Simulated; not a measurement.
# From PBE to G0W0: YAs (honeycomb monolayer)

Wanted: the fundamental gap of YAs (honeycomb monolayer) with a many-body correction, and what it costs.

Calculated with an electronic-structure code; PBE, then G0W0 on it, plane waves, PAW.

**1. Starting point**

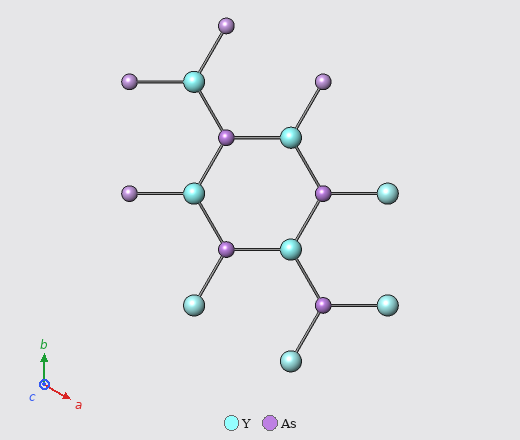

The cell as given, from above (yttrium teal, arsenic purple). 2×2×1 cells are drawn. Some periodic images of atoms are drawn too.

The cell holds 2 atoms: 1 Y and 1 As. Cell: a = 4.699 Å, b = 4.699 Å, c = 23.200 Å, α = 90.0°, β = 90.0°, γ = 120.0°. Vacuum lies along c.

The structure was relaxed with PBE. The runs that relaxed it are not among those shown. The default PAW set here is soft_2. Its files were made with PBE. The Coulomb interaction is cut off across the vacuum.

**2. Bands along the symmetry lines**

The cheap functional maps the bands first; the places of the edges decide which points the dearer methods must see.

This step: DFT, PBE, plane waves, PAW.

input.yaml reads:

```yaml
crystal:
  lattice:
    - [4.6985374882, 0.0, 0.0]
    - [-2.3492687441, 4.0690528254, 0.0]
    - [0.0, 0.0, 23.2]
  atoms:
    - { symbol: "Y", position: [0.3333333333, 0.6666666667, 0.4999703186] }
    - { symbol: As, position: [0.6666666667, 0.3333333333, 0.5000296814] }
  periodic: [true, true, false]
kpoints:
  mp_grid: { grid: [6, 6, 1] }
  band_path:
    path:
      - [0, 0, 0]
      - [0.5, 0, 0]
      - [0.3333333333333, 0.3333333333333, 0]
      - [0, 0, 0]
    npoints: 10
hamiltonian:
  xc: pbe
scf:
  occupations: { method: fermi_dirac, width: 0.02 }
  n_extra_bands: 4
output:
  eigenvalues: true
  write_density: true
  write_potential: true
  elf: true
  volumetric_format: npy
```

Launch:

```sh
$ dft run input.yaml --threads 8 --pin off --max-ram 13824MiB --backend cpu --events-out ev --progress --plain --runs-dir out
```

Numbers of over 12 decimals in the logs are rounded to 6 here.

The program printed:

```text
scf.n_extra_bands = 4 over 13 filled bands (N_el = 26.0): the run solves 17 bands
Engine: dft, aarch64-unknown-linux-gnu
Pseudopotentials: kind: paw
Pseudopotential: Y, paw, valence charge 11, recommended cutoff 420 eV (normal), Y.paw
Pseudopotential: As, paw, valence charge 15, recommended cutoff 420 eV (normal), As.paw
Functional definition: PBE
  parameter kappa = 0.804
  parameter beta = 0.066725
  exchange = pbe_x(kappa = kappa, mu = beta*pi^2/3)
  correlation = pbe_c(beta = beta)
Crystal: 2 atoms, lattice volume = 443.551 Å³
Basis set: ecut = 420 eV, 8675 PW (Γ)
Bands: 17, of which v1, the nominal top of the filled ones, is band 13 counted from 1 (12 counted from 0)
Symmetry: 6 space group operations
Space group: P3m1 (ITA 156), of the structure as read, at distance tolerance 7.6e-5 Å
k-points: 7 of 36 (time reversal used)
Non-local potential: Y, projectors of the file, l = 0: 3, l = 1: 2, l = 2: 2, l = 3: 1
Non-local potential: As, projectors of the file, l = 0: 2, l = 1: 2, l = 2: 3, l = 3: 1
PAW form: soft (Blöchl's): semilocal exchange-correlation on the pseudo side does not see the compensation charge
PAW one-centre angular grid: Y, 590 points (default); XC on 64 Gauss nodes
PAW one-centre angular grid: As, 590 points (default); XC on 64 Gauss nodes
Initial density: superposition of atomic densities (neutral atoms: chi_scale 0, normalization atom), corrected by the library's trained network
Initial wavefunctions: pseudopotential atomic-orbital guess
Functional: x = pbe(κ = 0.804, μ = 0.219515), c = pbe(β = 0.066725)
SCF iter   1: F=—  HF=-8705.569425 eV  |F-HF|=—  |Δ(HF+E_count)|=         —  Δρ=1.04e-3  dr2=5.49e-3  ethr=1.77e-3  ⟨swp⟩=9.4  Hψ=765  notcnv=0
preconditioner: auto → Resta (q_TF=auto, 1.700 Å⁻¹)  ε∞=1.8  [insulator: Δε(μ)=1.658 eV  Ē_g=5.555 eV  σ=0.020 eV  W_gap=1.00  n_scr=42 (ndim 8)  ℏωp=5.0 eV  f_vac=0.786  D(μ)=0.00/eV (n_scr^D=0)  ε∞_Penn≈1.8  vacuum switching on, ρ_ref=2.2e-3 e/Å³]
SCF iter   2: F=—  HF=-8705.568214 eV  |F-HF|=—  |Δ(HF+E_count)|=   1.21e-3  Δρ=4.61e-4  dr2=1.00e-3  ethr=2.11e-5  ⟨swp⟩=3.6  Hψ=332  notcnv=0
SCF iter   3: F=—  HF=-8705.568729 eV  |F-HF|=—  |Δ(HF+E_count)|=   5.15e-4  Δρ=1.03e-4  dr2=8.75e-5  ethr=3.86e-6  ⟨swp⟩=2.7  Hψ=211  notcnv=0
SCF iter   4: F=—  HF=-8705.568792 eV  |F-HF|=—  |Δ(HF+E_count)|=   6.31e-5  Δρ=3.93e-5  dr2=1.15e-5  ethr=3.36e-7  ⟨swp⟩=3.0  Hψ=235  notcnv=0
SCF iter   5: F=—  HF=-8705.568799 eV  |F-HF|=—  |Δ(HF+E_count)|=   7.44e-6  Δρ=1.09e-5  dr2=1.55e-6  ethr=4.44e-8  ⟨swp⟩=3.3  Hψ=239  notcnv=0
SCF iter   6: F=—  HF=-8705.568800 eV  |F-HF|=—  |Δ(HF+E_count)|=   9.15e-7  Δρ=4.30e-6  dr2=4.48e-7  ethr=5.96e-9  ⟨swp⟩=2.6  Hψ=171  notcnv=0
SCF iter   7: F=-8705.568800 eV  HF=-8705.568800 eV  |F-HF|=4.75e-8  |Δ(HF+E_count)|=   4.93e-8  Δρ=1.86e-6  dr2=1.27e-8  ethr=3.85e-10  ⟨swp⟩=3.7  Hψ=480  notcnv=0
SCF 1 converged in 7 iterations: F = -8705.568800 eV  dr2 = 1.27e-8
  greatest PAW one-centre occupation: 0.999 electrons in one spin orbital (limit 2), on the As atom at site 1 (counted from 0), in its partial waves of l = 2
NSCF: frozen V_eff on 31 k-points
WARN: The output density's exchange-correlation potential varies sharply where the density is thin. Do not read a vacuum level from v_tot or v_xc, or from such a field of the output density. On a cell that repeats whose density bears no net charge and no dipole along the vacuum's axis use v_es (v_loc + v_h of the components); under efield.dipole_correction with no amplitude use v_es + v_field, which holds any externa [...]
SCF converged after 7 iterations
Free energy (F): -8705.568800 eV
Harris-Foulkes:  -8705.568800 eV  (|F-HF|=4.75e-8)
Internal energy: -8705.568800 eV  (E = F + TS)
E sigma→0 (E₀):  -8705.568800 eV
Fermi energy:    -3.652025 eV
--- Per-component energies (eV) ---
  E_band       = -689.357217
  E_kinetic    = 407.424226
  E_local      = -19308.703434  (includes V_loc(G=0)·N_el)
  E_nonlocal   = -621.027904
  E_hartree    = 9465.701450
  E_xc         = -251.986398
  E_vxc        = -277.428307  (∫ρ·V_xc dr)
  E_paw        = -4660.451055  (= ΣΔE_a)
  E_vpaw       = 178.969773  (= ΣTr[D̂ρ^β])
  E_aug_tail   = 0.000011  (compensation charges beyond the density's cutoff)
  E_ewald      = 6263.474304
  E_smearing   = -0.000000  (= −TS)
  E_closure    = -0.000000  (closes the sum)
  Σ components = -8705.568800   (vs F -8705.568800, Δ=0.00e0)
--- Band table (eV; the first three rows and the last of 7) ---
  k-point 0: bands = [... 9 lower, -13.3483, -5.5262, -5.5262, -4.7338, -2.8293, -1.5116, -1.5116, -0.5923]
  k-point 1: bands = [... 9 lower, -13.2329, -5.7459, -5.3216, -4.7760, -2.6273, -1.5913 (-1.5913°), -1.3788, -0.1530]
  k-point 2: bands = [... 9 lower, -12.9948, -5.9988, -4.8465, -4.8229, -2.2534, -1.7394, -1.1703, -1.1537]
  k-point 6: bands = [... 9 lower, -12.8096, -5.7139, -4.8648, -4.8379, -2.4703, -2.4082, -1.9626, -0.2699]
  ° read free of the cell's end (the report's vacuum.weakly_bound_levels)
```

Wall time 2.3 s (8 threads of Arm Neoverse V1, shared host); peak memory 0.74 GiB; 16 s of CPU time.

In the SCF lines HF is the Harris–Foulkes energy and dr2 the Hartree energy of the density residual, in eV; the loop may stop once dr2 is under the threshold and the program's other checks hold. Hψ counts applications of the Hamiltonian.

Numbers from this step:

```
filled bands                    : 13
gap                             : 1.668 eV
valence top at                  : M
conduction bottom at            : Γ
least direct gap                : 1.905 eV
cell height                     : 23.2 Å
thickness between outer atoms   : 0.001377 Å
ionisation potential (top face) : 4.499 eV
electron affinity (top face)    : 2.832 eV
```

The gap is indirect, with the least direct gap 0.24 eV higher.

Electronic bands along the path, in eV, zero at the top of the highest nominally filled band:

```csv
point,band 10,band 11,band 12,band 13,band 14,band 15,band 16,band 17
Γ,-8.85,-1.03,-1.03,-0.24,1.67,2.99,2.99,3.90
M,-8.38,-1.55,-0.38,0.00,2.44,2.56,2.69,3.41
K,-8.31,-1.22,-0.37,-0.34,2.03,2.09,2.53,4.23
Γ,-8.85,-1.03,-1.03,-0.24,1.67,2.99,2.99,3.90
```

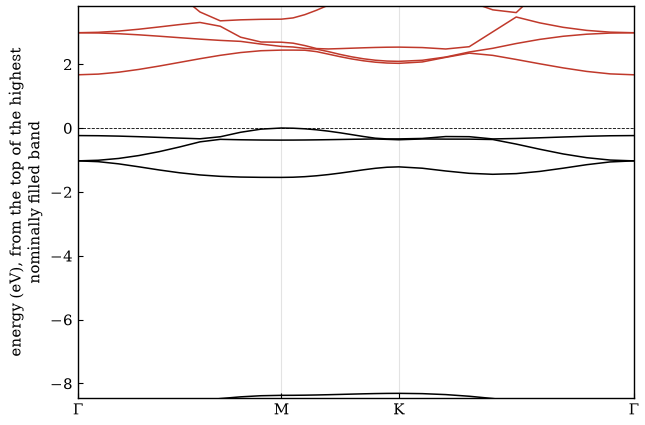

Electronic bands along the path; lines of filled and empty bands in two colours.

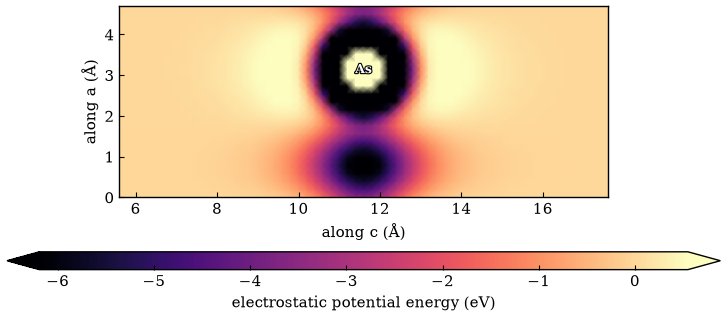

Electrostatic potential energy in the ca plane at fractional y = 0.333, with atoms of As within 0.2 Å of it. With pseudopotentials it is smooth inside the atoms' cores, unlike the true potential. The far vacuum is left out of the map.

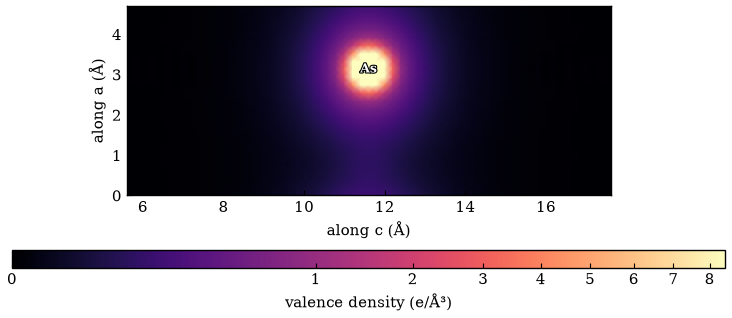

Valence density in the ca plane at fractional y = 0.333, with atoms of As within 0.2 Å of it. It is the smooth field of the valence electrons, not physical close to the nuclei. The colour scale is stretched toward low values. The far vacuum is left out of the map.

**3. G0W0 on the 6×6×1 mesh**

Now the one-shot GW correction: screening in the RPA, then the self-energy of the levels asked for.

This step: G0W0 on PBE, plane waves, PAW.

input.yaml, the sections that differ from step 2:

```yaml
kpoints:
  mp_grid: { grid: [6, 6, 1] }
scf:
  occupations: { method: fixed }
  convergence: { dr2_threshold: 1.0e-10 }
gw:
  n_empty_bands: 589
  ecut_chi: 70.0
  qp_bands: [v2, c2]
  qp_kpoints: band_edges
  screening: { model: contour_deformation }
# crystal, hamiltonian: as in step 2
# output: removed
```

The program printed:

```text
[...]
Crystal: 2 atoms, lattice volume = 443.551 Å³
Basis set: ecut = 420 eV, 8675 PW (Γ)
Bands: 17, of which v1, the nominal top of the filled ones, is band 13 counted from 1 (12 counted from 0)
[... 1 set-up line as in the run before ...]
[...]
k-points: 7 of 36 (time reversal used)
[...]
SCF iter   1: F=—  HF=-8705.568870 eV  |F-HF|=—  |Δ(HF+E_count)|=         —  Δρ=1.03e-3  dr2=5.57e-3  ethr=1.77e-3  ⟨swp⟩=6.1  Hψ=597  notcnv=0  defer=12
[...]
SCF iter   9: F=-8705.568800 eV  HF=-8705.568800 eV  |F-HF|=2.55e-11  |Δ(HF+E_count)|=   1.89e-9  Δρ=7.61e-8  dr2=2.94e-11  ethr=1.00e-12  ⟨swp⟩=11.6  Hψ=551  notcnv=0
SCF 1 converged in 9 iterations: F = -8705.568800 eV  dr2 = 2.94e-11
[...]
NSCF: frozen V_eff on 7 k-points
G₀W₀ screening: q 1/7
[... further progress lines ...]
SCF converged after 9 iterations
Free energy (F): -8705.568800 eV
[...]
Internal energy: -8705.568800 eV  (E = F + TS)
E sigma→0 (E₀):  -8705.568800 eV
Fermi energy:    -4.496954 eV
[...]
--- Band table (eV; the first three rows and the last of 7) ---
  k-point 0: bands = [... 9 lower, -13.3485, -5.5264, -5.5264, -4.7340, -2.8294, -1.5118, -1.5118, -0.5925]
  k-point 1: bands = [... 9 lower, -13.2331, -5.7460, -5.3218, -4.7761, -2.6275, -1.5915 (-1.5915°), -1.3790, -0.1539]
  k-point 2: bands = [... 9 lower, -12.9950, -5.9989, -4.8467, -4.8231, -2.2535, -1.7396, -1.1704, -1.1539]
  k-point 6: bands = [... 9 lower, -12.8098, -5.7140, -4.8650, -4.8380, -2.4705, -2.4084, -1.9628, -0.2701]
  ° read free of the cell's end (the report's vacuum.weakly_bound_levels)
--- G₀W₀: contour deformation, 6 samples at zero and on the imaginary axis and 2 off it, 36 q-points, 589 empty bands' worth ---
  eigenvalues of the whole cell's RPA ε∞ on this k-mesh (on a slab, of 1 + 4πα/V) = 1.1421, 2.0770, 2.0770; static W/v taken at q = 0 is 0.679717
  gw.qp_kpoints: band_edges: 7 of 7 stored k-points solved, in 1 pass; an edge of the gap read off the rows below is read off those points alone
    ik  band        ε_KS         Σx   Σc(E_QP)       V_xc       Z   E_QP_lin       E_QP  E_QP is
     0    12     -5.5264   -15.7485     1.6076   -13.3789  0.6941    -6.3194    -6.2884  root
     0    13     -4.7340   -12.1475     1.2261    -9.8815  0.7298    -5.8196    -5.7739  root
     0    14     -2.8294    -3.7531    -3.3024    -7.6422  0.7554    -2.2296    -2.2427  root
     0    15     -1.5118    -7.8357    -4.7924   -13.5703  0.6842    -0.5133    -0.5696  root
     1    12     -5.3218   -15.7627     1.5133   -13.4802  0.7008    -6.1190    -6.0909  root
     1    13     -4.7761   -12.3942     1.1641   -10.2320  0.7251    -5.8165    -5.7742  root
     1    14     -2.6275    -4.1456    -3.5409    -8.3330  0.7438    -1.9632    -1.9809  root
     1    15     -1.5915    -7.7497    -4.6958   -13.3863  0.6884    -0.5971    -0.6506  root
     2    12     -4.8467   -12.8246     1.0577   -10.8405  0.7171    -5.8082    -5.7731  root
     2    13     -4.8231   -15.8548     1.3253   -13.7492  0.7162    -5.6275    -5.6033  root
     2    14     -2.2535    -4.8185    -4.0598    -9.6151  0.7202    -1.4892    -1.5168  root
     2    15     -1.7396    -7.6069    -4.5281   -13.0732  0.6955    -0.7525    -0.8014  root
     3    12     -4.8759   -13.0183     1.0104   -11.1148  0.7136    -5.8018    -5.7690  root
     3    13     -4.4970   -16.0101     1.2642   -13.9547  0.7253    -5.3100    -5.2881  root
     3    14     -2.0565    -4.8742    -4.2540    -9.8506  0.7107    -1.3059    -1.3341  root
     3    15     -1.9407    -7.8337    -3.8271   -12.5383  0.7258    -1.0319    -1.0632  root
     4    12     -5.0006   -15.7478     1.4140   -13.5367  0.7119    -5.8241    -5.7978  root
     4    13     -4.8249   -12.7279     1.0854   -10.6989  0.7192    -5.8065    -5.7686  root
     4    14     -2.3497    -4.6560    -3.9169    -9.2902  0.7266    -1.6076    -1.6324  root
     4    15     -1.8501    -7.3302    -4.3357   -12.5747  0.7032    -0.8987    -0.9412  root
     5    12     -4.8536   -13.0475     1.0122   -11.1385  0.7144    -5.7832    -5.7505  root
     5    13     -4.6854   -15.5008     1.3892   -13.2432  0.7246    -5.5829    -5.5539  root
     5    14     -2.1455    -6.9135    -3.9893   -11.7703  0.7171    -1.2447    -1.2779  root
     5    15     -2.1172    -7.6157    -3.7527   -12.2296  0.7266    -1.2259    -1.2560  root
     6    12     -4.8650   -14.4041     1.4966   -11.9139  0.7280    -5.8985    -5.8585  root
     6    13     -4.8380   -13.1911     0.9907   -11.3155  0.7137    -5.7543    -5.7229  root
     6    14     -2.4705    -8.8915    -3.4292   -13.2421  0.7325    -1.5213    -1.5490  root
     6    15     -2.4084    -6.6429    -3.7723   -11.2555  0.7260    -1.5402    -1.5680  root
```

The job ended after 4.4 min (8 threads; peak memory 10 GiB).

This step gave:

```yaml
bands_summed: 602
plane_waves_in_the_screening_matrix: 589
q_points_in_the_mesh: 36
g0w0_gap_on_the_mesh: 3.045 eV
k_of_the_valence_top: 0, -0.5, 0
k_of_the_conduction_bottom: 0, 0, 0
starting_gap_on_the_mesh: 1.668 eV
z_at_the_valence_top: 0.7253
z_at_the_conduction_bottom: 0.7554
least_direct_g0w0_gap_on_the_computed_points: 3.531 eV
```

The gap on the mesh goes from 1.67 eV to 3.05 eV, a correction of +1.38 eV. Between the two edge states, bare exchange in place of the xc potential would open the gap by 5.94 eV, and correlation takes back 4.57 eV.

Limits: finite bands, cutoff and mesh; coarse mesh for a sheet; no spin-orbit coupling. v1 is the top filled band, c1 the lowest empty one. Levels before and after the correction, in eV, zero at the valence-band top of each column:

```csv
,conduction bottom,valence top
Kohn-Sham,1.67,0.00
G0W0,3.05,0.00
```

```csv
,level,occupation,energy (eV)
Kohn-Sham,Γ v2,2,-1.029
Kohn-Sham,Γ v1,2,-0.237
Kohn-Sham,Γ c1,0,1.668
Kohn-Sham,Γ c2,0,2.985
Kohn-Sham,(0 -0.5 0) v2,2,-0.379
Kohn-Sham,(0 -0.5 0) v1,2,0.000
Kohn-Sham,(0 -0.5 0) c1,0,2.440
Kohn-Sham,(0 -0.5 0) c2,0,2.556
G0W0,Γ v2,2,-1.000
G0W0,Γ v1,2,-0.486
G0W0,Γ c1,0,3.045
G0W0,Γ c2,0,4.719
G0W0,(0 -0.5 0) v2,2,-0.481
G0W0,(0 -0.5 0) v1,2,0.000
G0W0,(0 -0.5 0) c1,0,3.954
G0W0,(0 -0.5 0) c2,0,4.225
```

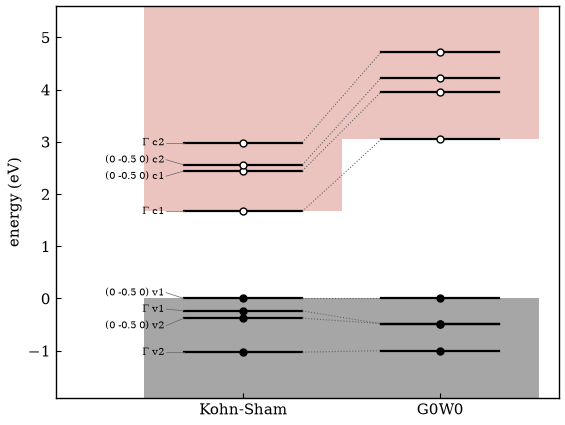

Levels before and after the correction. Shaded: valence and conduction bands. Filled marks are occupied levels, open marks empty ones.

The parts of the quasiparticle energy at the two band edges (eV; QP = start + Σx + Σc − Vxc):

```csv
run,edge,start,Σx,Σc,Vxc,Z,QP
G0W0,valence top,-4.50,-16.01,1.26,-13.95,0.73,-5.29
G0W0,conduction bottom,-2.83,-3.75,-3.30,-7.64,0.76,-2.24
```

**4. Spin-orbit coupling**

Spin-orbit coupling can split or shift the edges; a non-collinear run measures by how much.

This step: DFT, PBE with spin-orbit coupling, plane waves, PAW.

input.yaml, the sections that differ from step 3:

```yaml
kpoints:
  mp_grid: { grid: [6, 6, 1] }
  band_path:
    path:
      - [0, 0, 0]
      - [0.5, 0, 0]
      - [0.3333333333333, 0.3333333333333, 0]
      - [0, 0, 0]
    npoints: 10
scf:
  occupations: { method: fixed }
  n_extra_bands: 8
magnetization:
  noncollinear: true
  spin_orbit: true
output:
  eigenvalues: true
  write_density: true
  write_potential: true
  elf: true
  volumetric_format: npy
# crystal, hamiltonian: as in step 3
# gw: removed
```

The program printed:

```text
[...]
non-collinear run that drives no moment, with spin-orbit: no starting moment large enough to seed its density (crystal.atoms[].spin), no starting occupations that ask for one, no magnetisation constraint and no magnetic field, so the semilocal B_xc is pinned to zero
Crystal: 2 atoms, lattice volume = 443.551 Å³
Basis set: ecut = 420 eV, 8675 PW (Γ)
Bands: 34, of which v1, the nominal top of the filled ones, is band 26 counted from 1 (25 counted from 0)
Symmetry: 6 space group operations + 6 with time reversal
[...]
k-points: 7 of 36 (time reversal used)
Projection manifold: j_resolved (fully-relativistic pseudo-atomic orbitals)
[...]
SCF iter   1: F=—  HF=-8707.854266 eV  |F-HF|=—  |Δ(HF+E_count)|=         —  Δρ=1.88e-2  dr2=4.60e0  dr2_m=0.00e0 (ungated)  ethr=3.10e-3  |M|=0.00e0 ∫|m|=0.00e0 μB  |m|>n=0.0e0 m-floor=0.0e0 τ_xc=0.0e0  β_m=0.30  ⟨swp⟩=6.4  Hψ=1106  notcnv=0  defer=22
[...]
spin=Noncollinear: Resta preconditioning applied to the charge; magnetization (m_x, m_y, m_z) channels mix plain (no charge-response kernel on spin).
SCF iter   2: F=—  HF=-8706.684966 eV  |F-HF|=—  |Δ(HF+E_count)|=    1.17e0  Δρ=9.55e-3  dr2=1.02e0  dr2_m=0.00e0 (ungated)  ethr=3.10e-3  |M|=0.00e0 ∫|m|=0.00e0 μB  |m|>n=0.0e0 m-floor=0.0e0 τ_xc=0.0e0  β_m=0.41  ⟨swp⟩=4.6  Hψ=527  notcnv=0  defer=26
[...]
SCF iter   9: F=-8706.421791 eV  HF=-8706.421791 eV  |F-HF|=2.24e-8  |Δ(HF+E_count)|=   9.13e-7  Δρ=2.23e-6  dr2=5.01e-8  dr2_m=0.00e0 (ungated)  ethr=3.85e-10  |M|=0.00e0 ∫|m|=0.00e0 μB  |m|>n=0.0e0 m-floor=0.0e0 τ_xc=0.0e0  ⟨swp⟩=21.3  Hψ=2014  notcnv=0
SCF 1 converged in 9 iterations: F = -8706.421791 eV  dr2 = 5.01e-8
[...]
SCF converged after 9 iterations
Magnetization: |M| = 0.0000 μB,  M = (+0.0000, +0.0000, +0.0000) μB
Absolute magnetization: 0.0000 μB (∫|m|)
  site 0: m = (+0.0000, +0.0000, +0.0000) μB, |m| = 0.0000 μB  (R = 1.12 Å)
  site 1: m = (+0.0000, +0.0000, +0.0000) μB, |m| = 0.0000 μB  (R = 1.12 Å)
Free energy (F): -8706.421791 eV
[...]
Internal energy: -8706.421791 eV  (E = F + TS)
E sigma→0 (E₀):  -8706.421791 eV
Fermi energy:    -4.492361 eV
[...]
--- Band table (eV; the first three rows and the last of 7) ---
  k-point 0: bands = [... 22 lower, -5.4713, -5.4713, -4.7308, -4.7308, -2.8296, -2.8296, -1.5311 (-1.5310°), -1.5311 (-1.5310°), ... 4 higher]
  k-point 1: bands = [... 22 lower, -5.3209, -5.3209, -4.7718, -4.7718, -2.6279, -2.6278, -1.5917 (-1.5917°), -1.5917 (-1.5916°), ... 4 higher]
  k-point 2: bands = [... 22 lower, -4.8855, -4.8854, -4.7846, -4.7846, -2.2546, -2.2546, -1.7378, -1.7378, ... 4 higher]
  k-point 6: bands = [... 22 lower, -4.9444, -4.8533, -4.8366, -4.7751, -2.5070, -2.4331, -2.4228, -2.3951, ... 4 higher]
  ° read free of the cell's end (the report's vacuum.weakly_bound_levels)
```

It took 14 s on 8 threads; peak memory 1.9 GiB; 1.9 min of CPU time.

Numbers from this step:

- filled bands: 26
- gap: 1.663 eV
- valence top at: M
- conduction bottom at: Γ
- least direct gap: 1.901 eV
- cell height: 23.2 Å
- thickness between outer atoms: 0.001377 Å
- ionisation potential (top face): 4.495 eV
- electron affinity (top face): 2.832 eV

The gap is that of PBE.

With spin-orbit coupling the PBE gap goes from 1.668 eV to 1.663 eV, a change of −0.005 eV, read at the same corners and edge points and on the mesh. Added to the G0W0 gap, 3.045 eV, it gives 3.041 eV.

**5. Outcome**

```json
{
 "PBE gap": "1.67 eV, indirect",
 "G0W0 gap on the mesh": "3.05 eV, from k = (0.000, -0.500, 0.000) to k = Γ",
 "with the spin-orbit change": "3.04 eV",
 "GW settings": "6×6×1 mesh, 589 empty bands, screening to 70 eV",
 "known limits": "not at the basis limit; coarse mesh for a sheet"
}
```

The correction moves the gap on the mesh from 1.67 eV to 3.05 eV (+1.38 eV): the valence edge shifts by −0.79 eV and the conduction edge by +0.59 eV on the run's own scale; in a sheet such absolute shifts are far from their band limit. Z is 0.73 and 0.76 at the edges, as usual for well-defined quasiparticles. The GW step took 4.4 min, about 116 times the 2.3 s of the PBE step. The run is at finite bands, cutoff and mesh; with a second rung (602 bands and 70 eV gave 3.05 eV, 1096 bands and 105 eV 3.16 eV), a line in one over the bands estimates the limit at 3.30 eV on this mesh. The mesh in the plane is coarse for a sheet; gap and any exciton binding can still move on denser ones.

[Paths, hosts, dates, memory and timing lines, banners, echoed tables and standing remarks are left out of the program output.]

[Logs are printed without paths, hosts, clocks, repeated set-up lines and the standing remarks that a program may print on its own settings, such as how far it seeks lower states.]

[Runs of the session that timed out or met a known fault of the program may be left out.]

[Cells called generated may have been cut or substituted from an entry of the Crystallography Open Database or the Materials Project.]

[Hosts, paths, dates, database ids (printed as entryN), source tags and the programs' standing remarks are cut or masked in the printed files.]
